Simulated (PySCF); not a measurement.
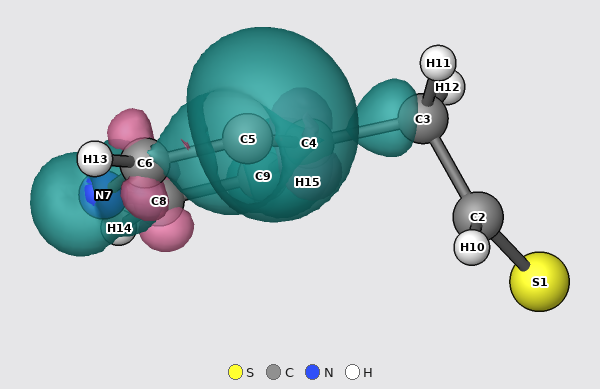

Figure 1: C₇H₆NS (SMILES S=CCc1[c]cncc1) (doublet). Isosurfaces of the spin density at +0.015 (teal) and −0.015 e/Å³ (pink), seen from one side.

Geometry: GFN2-xTB.

All numbers below come from UKS B3LYP, pcH-1 on C H N S, non-relativistic, mean-field spin-orbit, GIAO in PySCF.

```xyz
15

S     3.1523    0.1762    1.3911
C     2.1622    0.9186    0.3527
C     1.5025    0.2401   -0.7945
C     0.0541    0.0268   -0.4081
C    -0.9297    0.9387   -0.6868
C    -2.2332    0.7625   -0.3149
N    -2.5584   -0.3247    0.3721
C    -1.6475   -1.2261    0.6689
C    -0.3163   -1.1165    0.3051
H     1.9007    1.9609    0.5082
H     1.5493    0.8700   -1.6848
H     1.9808   -0.7209   -0.9866
H    -3.0284    1.4576   -0.5348
H    -2.0020   -2.0801    1.2306
H     0.4091   -1.8751    0.5599
```

Where is the unpaired spin?

Answer. The unpaired spin (1 electron) lies mostly on C5 (about 0.7) and N7 (about 0.1), in electrons by Hirshfeld's partition.

Cost: the PySCF run behind this (15 atoms in its input) took 1.8 min of wall time on one thread of Arm Neoverse V1, with a peak memory of 0.98 GiB. The host was shared with other jobs.
